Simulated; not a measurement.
**Single-point calculation of C4H9B (charge +1)**

- system: C4H9B, charge +1, multiplicity 3
- method: UKS r2SCANh-d4/aug-cc-pVTZ

The geometry comes from this level: PBE0-D4/def2-TZVP.

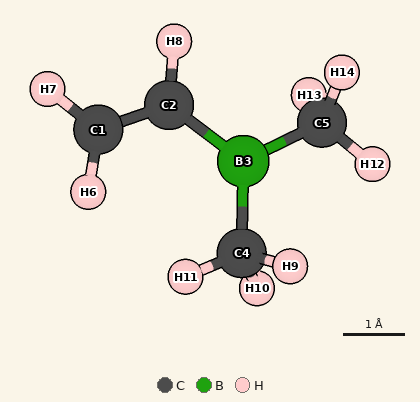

**Figure 1.** The input geometry (ball-and-stick view, seen at a tilt; atoms are numbered from 1 in the order of the input).

## What the run reported

| quantity | value |
| --- | --- |
| outcome | refused by the program |
| hardware | 4 threads of Arm Neoverse V2, 23 GiB of memory available, shared host |

The input was spoiled on purpose: the charge and multiplicity don't fit the number of electrons. The program refused the input: “a molecule whose nuclei and cores have a total charge of 38 cannot have a net charge of 1 together with 2 unpaired electrons”

## Input file
```yaml
crystal:
  periodic: [false, false, false]
  atoms:
    - {symbol: C, position_ang: [-2.208707, -0.327416, 0.127694]}
    - {symbol: C, position_ang: [-1.184422, 0.250678, -0.503018]}
    - {symbol: B, position_ang: [0.307126, 0.092650, -0.079668]}
    - {symbol: C, position_ang: [0.747263, -0.769872, 1.152194]}
    - {symbol: C, position_ang: [1.392194, 0.834970, -0.937843]}
    - {symbol: H, position_ang: [-2.054968, -0.958347, 0.998292]}
    - {symbol: H, position_ang: [-3.239852, -0.200764, -0.191027]}
    - {symbol: H, position_ang: [-1.425445, 0.869073, -1.368989]}
    - {symbol: H, position_ang: [1.316823, -0.141342, 1.848115]}
    - {symbol: H, position_ang: [1.459231, -1.536156, 0.821201]}
    - {symbol: H, position_ang: [-0.046919, -1.264132, 1.713668]}
    - {symbol: H, position_ang: [2.422405, 0.699993, -0.602969]}
    - {symbol: H, position_ang: [1.325719, 0.510731, -1.984263]}
    - {symbol: H, position_ang: [1.176755, 1.910734, -0.964388]}
basis:
  gaussian: {orbitals: aug-cc-pVTZ}
total_charge: 1
magnetization: {spin_polarized: true, initial_magnetization: 2}
hamiltonian: {xc: {name: r2SCANh}, dispersion: d4}
accuracy: high
```

Launched with:
```bash
dft run in.yaml --threads 4 --pin off --events-out ev --progress --plain --max-ram 10444MiB
```

## The program's output
```
Error: a molecule whose nuclei and cores have a total charge of 38 cannot have a net charge of 1 together with 2 unpaired electrons
```

Run time: the run behind this (14 atoms in its input) lasted 0.05 s of wall time on 4 threads of Arm Neoverse V2. The machine was shared with other jobs. The program was a development build.
